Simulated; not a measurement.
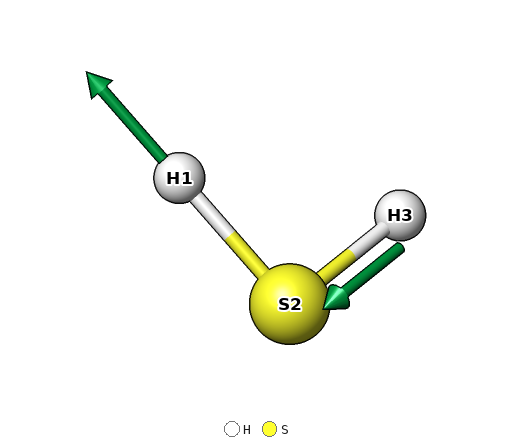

The arrows show one normal mode. Harmonic vibrations computed with RKS PBE0-D4/def2-TZVP at a stationary point of the same level.

What kind of motion is it?

Answer. Mostly out-of-phase stretching of 2 S–H bonds.

Estimate its harmonic wavenumber.

Answer. 2740 cm⁻¹; it is mode 3 of 3 counted from the lowest.

Run time: the PBE0-D4/def2-TZVP vibrational analysis behind this (3 atoms in its input) took 0.8 s of wall time on 4 threads of Arm Neoverse V1. The host was shared, so the time is rough. The program was a development build.
